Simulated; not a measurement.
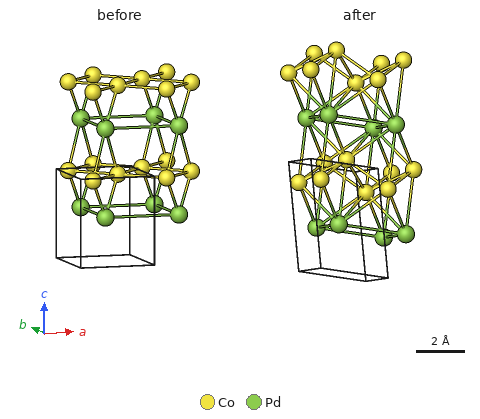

The structure of a crystal of Co$_{2}$Pd (a generated structure, set up in Cmm2) (coarse preliminary run) before (left) and after (right) a relaxation, at one scale.

A ball-and-stick model of the cell of the calculation, repeated 2 × 2 × 2 with one cell outlined, seen slightly off an axis.

Level of theory: DFT PBE, scalar-relativistic, plane waves, PAW. Set-up: plane-wave cutoff 420 eV; k-point mesh 6 × 6 × 4; occupations gaussian; smearing width 0.1 eV; collinear spin; cell and atoms relaxed; force threshold 0.04 eV/Å; at most 70 steps.

What changed between the two?

Answer. The energy falls by 1610 meV per atom in 20 accepted moves (24 points after the start). The largest force component goes from 8.6 to 0.0052 eV/Å. Pressure: 49.87 GPa at the start and −0.10 GPa at the end. The line search rejected the trial step at point 13 of the run. The SCF was repeated 3 times at an unchanged geometry on a basis and grid sized afresh for the cell, which shifted the energy by 122 meV per atom at most. The largest move relative to the cell is that of a Co atom, 0.62 Å along [1 1 2]. By element the largest moves are Co 0.62 Å, Pd 0.16 Å. Cell: a = b 3.198 → 2.971 Å (−7.1 %), c 3.745 → 4.821 Å (+28.7 %), α 90.0° → 107.9°, β 90.0° → 107.9°, γ 92.6° → 90.0°. Volume +0.2 %. Among the contacts that change: Co–Pd 3.891 → 2.655 Å, Co–Pd 3.706 → 2.655 Å, Co–Pd 2.021 → 2.721 Å, Co–Pd 2.021 → 2.652 Å. New bonds form: Co–Pd (3.28 → 2.65 Å), Co–Pd (3.71 → 2.66 Å), Co–Pd (3.89 → 2.66 Å). Bond angles that change, for instance: Co–Co–Pd 123.6° → 62.4°, Co–Co–Pd 118.5° → 62.4°, Co–Co–Co 180.0° → 124.7°. The space group (tolerance 0.01 Å) goes from Cmm2 (No. 35) to I4/mmm (No. 139). The program noted that the starting moments weren't kept. The run may lie on a higher electronic state than the lowest, so the end point isn't shown to be the ground-state structure.

Limits of the set-up: the k-point mesh is coarse for a cell with partly filled bands.

Timing: a run of the PBE cell relaxation behind this (3 atoms in its input) took 4.5 min on 4 threads of Intel Xeon Platinum 8259CL (Skylake/Cascade Lake), with a peak memory of 0.72 GiB. The command was `dft run input.yaml --threads 4 --pin off --max-ram 8192MiB --backend cpu --events-out ev --progress --plain --runs-dir out`. The host was shared with other jobs. The program was a development build.
